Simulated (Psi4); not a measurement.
**Field calculation, with input and output: B2O2**

The run: field calculation of B2O2 (diboron dioxide). Method and program: SCS-DLPNO-MP2/LANL2DZ, RHF, in an applied electric field (Psi4 1.11).

The run did not end well. The geometry comes from this level: GFN2-xTB.

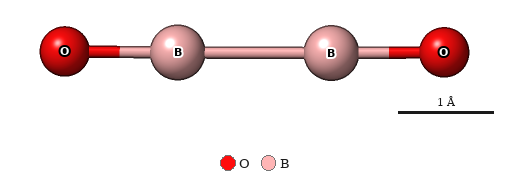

Fig. 1: The structure (ball-and-stick view, seen at a tilt). Bond lengths as drawn: B–B 1.62 Å and B–O 1.19 Å.

## Outcome

| quantity | value |
| --- | --- |
| outcome | not converged |
| hardware | 1 thread of INTEL XEON PLATINUM @ 2.30GHz (Emerald Rapids), 24 GiB of memory available, shared host |
| wall time | 1.6 s |
| peak memory | 0.19 GiB |

## What went wrong

Settings chosen away from the usual ones: diis set to false. The run did not converge: “Could not converge SCF iterations in 100 iterations.” Its last values are not results.

## Input file (b2o2.in)
```
memory 1600 mb

molecule m {
  O     -0.733460     0.451810     1.802120
  B     -0.300580     0.189000     0.727450
  B      0.295060    -0.182970    -0.731290
  O      0.738970    -0.457840    -1.798280
  symmetry c1
  no_reorient
  no_com
}

set reference rhf
set scf_type df
set freeze_core true
set pno_convergence tight
set perturb_h true
set perturb_with dipole
set perturb_dipole [0.02, 0.0, 0.0]
set diis false
set maxiter 100

energy_value, wavefunction = energy("scs-dlpno-mp2/LANL2DZ", return_wfn=True)
```

Launch command:
```bash
psi4 -i b2o2.in -o b2o2.out -n 1
```

## Output
```
Psi4 1.11 release

   => Loading Basis Set <=

    Name: LANL2DZ
    Role: ORBITAL
    Keyword: BASIS

         ---------------------------------------------------------
                                   SCF
                              RHF Reference
                        1 Threads,   1525 MiB Core
         ---------------------------------------------------------

  ==> Geometry <==

    Molecular point group: c1
    Full point group: C1

    Geometry (in Angstrom), charge = 0, multiplicity = 1:

       Center              X                  Y                   Z               Mass
    ------------   -----------------  -----------------  -----------------  -----------------
         O           -0.733460000000     0.451810000000     1.802120000000    15.994914619570
         B           -0.300580000000     0.189000000000     0.727450000000    11.009305360000
         B            0.295060000000    -0.182970000000    -0.731290000000    11.009305360000
         O            0.738970000000    -0.457840000000    -1.798280000000    15.994914619570

  Running in c1 symmetry.

  Rotational constants: A =  14512.59768  B =      0.11867  C =      0.11867 [cm^-1]
  Rotational constants: A = 435076733.05245  B =   3557.63815  C =   3557.61136 [MHz]
  Nuclear repulsion =   67.368534916242126

  Charge       = 0
  Multiplicity = 1
  Electrons    = 26
  Nalpha       = 13
  Nbeta        = 13

  ==> Algorithm <==

  SCF Algorithm Type is DF.
  DIIS disabled.
  MOM disabled.
  Fractional occupation disabled.
  Guess Type is SAD.
  Energy threshold   = 1.00e-08
  Density threshold  = 1.00e-08
  Integral threshold = 1.00e-12

  ==> Primary Basis <==

  Basis Set: LANL2DZ
    Blend: LANL2DZ
    Number of shells: 20
    Number of basis functions: 36
    Number of Cartesian functions: 36
    Spherical Harmonics?: false
    Max angular momentum: 1

   => Loading Basis Set <=

    Name: (LANL2DZ AUX)
    Role: JKFIT
    Keyword: DF_BASIS_SCF

  ==> Integral Setup <==

  DFHelper Memory: AOs need 0.005 GiB; user supplied 1.118 GiB.
  SCF_SUBTYPE=INCORE selected. In-core MEM_DF algorithm will be used.
  Using in-core AOs.

  ==> MemDFJK: Density-Fitted J/K Matrices <==

    J tasked:                   Yes
    K tasked:                   Yes
    wK tasked:                   No
    Memory [MiB]:              1144
    Algorithm:                 Core
    Schwarz Cutoff:           1E-12
    Mask sparsity (%):       1.6975
    Fitting Condition:        1E-10

   => Auxiliary Basis Set <=

  Basis Set: (LANL2DZ AUX)
    Blend: DEF2-UNIVERSAL-JKFIT
    Number of shells: 100
    Number of basis functions: 364
    Number of Cartesian functions: 364
    Spherical Harmonics?: false
    Max angular momentum: 4

  Perturbing V by 0.020000 mu(x).
  Minimum eigenvalue in the overlap matrix is 7.6284577592E-03.
  Reciprocal condition number of the overlap matrix is 1.9506696307E-03.
    Using symmetric orthogonalization.

  ==> Pre-Iterations <==

  SCF Guess: Superposition of Atomic Densities via on-the-fly atomic UHF (no occupation information).

   -------------------------
    Irrep   Nso     Nmo
   -------------------------
     A         36      36
   -------------------------
    Total      36      36
   -------------------------

  ==> Iterations <==

                           Total Energy        Delta E     RMS |[F,P]|

   @DF-RHF iter SAD:  -197.59992233318704   -1.97600e+02   0.00000e+00
   @DF-RHF iter   1:  -198.93100686658582   -1.33108e+00   1.87320e-02 ADIIS
   @DF-RHF iter   2:  -198.90720337709473    2.38035e-02   2.09772e-02 ADIIS
   @DF-RHF iter   3:  -199.13333150309811   -2.26128e-01   5.75462e-04 ADIIS
   @DF-RHF iter   4:  -199.13364155929889   -3.10056e-04   2.63379e-04 ADIIS
   @DF-RHF iter   5:  -199.13368386824158   -4.23089e-05   1.15710e-04 ADIIS
   @DF-RHF iter   6:  -199.13369130547326   -7.43723e-06   9.23130e-05
   @DF-RHF iter   7:  -199.13370242188651   -1.11164e-05   3.79831e-05
   @DF-RHF iter   8:  -199.13370437114168   -1.94926e-06   1.65452e-05
   @DF-RHF iter   9:  -199.13370475294030   -3.81799e-07   7.85681e-06
[... 81 lines of further cycles ...]
   @DF-RHF iter  91:  -199.13370485690774    1.13687e-13   7.13294e-08
   @DF-RHF iter  92:  -199.13370485690788   -1.42109e-13   7.13926e-08
   @DF-RHF iter  93:  -199.13370485690774    1.42109e-13   7.14562e-08
   @DF-RHF iter  94:  -199.13370485690785   -1.13687e-13   7.15199e-08
   @DF-RHF iter  95:  -199.13370485690768    1.70530e-13   7.15840e-08
   @DF-RHF iter  96:  -199.13370485690777   -8.52651e-14   7.16482e-08
   @DF-RHF iter  97:  -199.13370485690777    0.00000e+00   7.17126e-08
   @DF-RHF iter  98:  -199.13370485690774    2.84217e-14   7.17771e-08
   @DF-RHF iter  99:  -199.13370485690774    0.00000e+00   7.18417e-08
   @DF-RHF iter 100:  -199.13370485690771    2.84217e-14   7.19065e-08

PsiException: Could not converge SCF iterations in 100 iterations.

  Failed to converge.

psi4.driver.p4util.exceptions.SCFConvergenceError: Could not converge SCF iterations in 100 iterations.

Printing out the relevant lines from the Psithon --> Python processed input file:
    core.set_global_option("PERTURB_H", "true")
    core.set_global_option("PERTURB_WITH", "dipole")
    core.set_global_option("PERTURB_DIPOLE", [0.02, 0.0, 0.0])
    core.set_global_option("DIIS", "false")
    core.set_global_option("MAXITER", 100)
--> energy_value, wavefunction = energy("scs-dlpno-mp2/LANL2DZ", return_wfn=True)

!-------------------------------------------------------!
!                                                       !
!  Could not converge SCF iterations in 100 iterations. !
!                                                       !
!-------------------------------------------------------!

    Psi4 run time: 0:00:00.84
```
